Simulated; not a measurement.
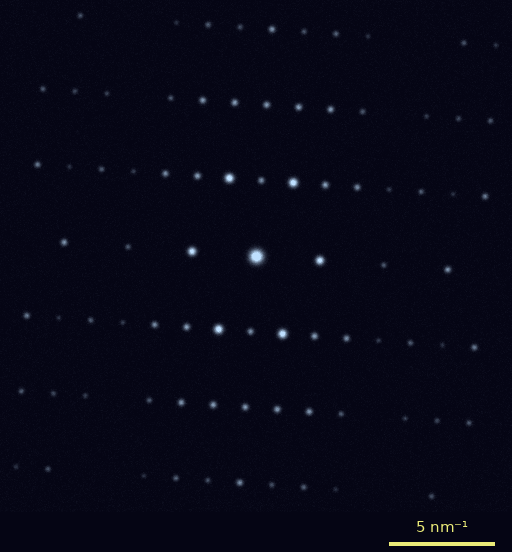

The pattern is a kinematic simulation for 200 kV electrons (no multiple scattering; isotropic B = 1 Å²).

Phase: Sn2O, space group P4_2/mnm (No. 136), a = 6.527 Å, c = 3.049 Å. Structure: the geometry relaxed with DFT r2SCAN, scalar-relativistic, plane waves, PAW; the starting structure was generated, so it need not be a known form of this composition.

```cif
data_structure
_symmetry_space_group_name_H-M 'P4_2/mnm'
_symmetry_Int_Tables_number 136
_cell_length_a 6.5274
_cell_length_b 6.5274
_cell_length_c 3.0486
_cell_angle_alpha 90.000
_cell_angle_beta 90.000
_cell_angle_gamma 90.000
_cell_volume 129.89
loop_
_atom_site_label
_atom_site_type_symbol
_atom_site_symmetry_multiplicity
_atom_site_Wyckoff_symbol
_atom_site_fract_x
_atom_site_fract_y
_atom_site_fract_z
_atom_site_occupancy
Sn1 Sn 4 f 0.31043 0.31043 0.00000 1
O1 O 2 a 0.00000 0.00000 0.00000 1
```

Measure the pattern against the scale bar and name the zone.

The spots form a rectangular net whose two shortest vectors correspond to d = 6.53 Å and 2.76 Å, 90.0° apart. They index as 0 1 0 (itself extinct) and 1 0 -1, so the zone axis is ±[101] (or an equivalent direction of <101>).

Which reflections of this zone are missing, and why?

A screw axis and a glide plane both extinguish reflections such as 0 1 0, 0 3 0, 0 5 0; reflections such as 2 -4 -2, 2 4 -2 are allowed by the space group alone, but for these atoms absent or too weak to see. In a thicker crystal double diffraction can put intensity into those places emptied by glide planes or screw axes that lie on the net of the visible spots, but never into those emptied by centring.

The r2SCAN cell relaxation behind this (6 atoms in its input) needed 10 min on one thread (processor not recorded). The program was a development build.
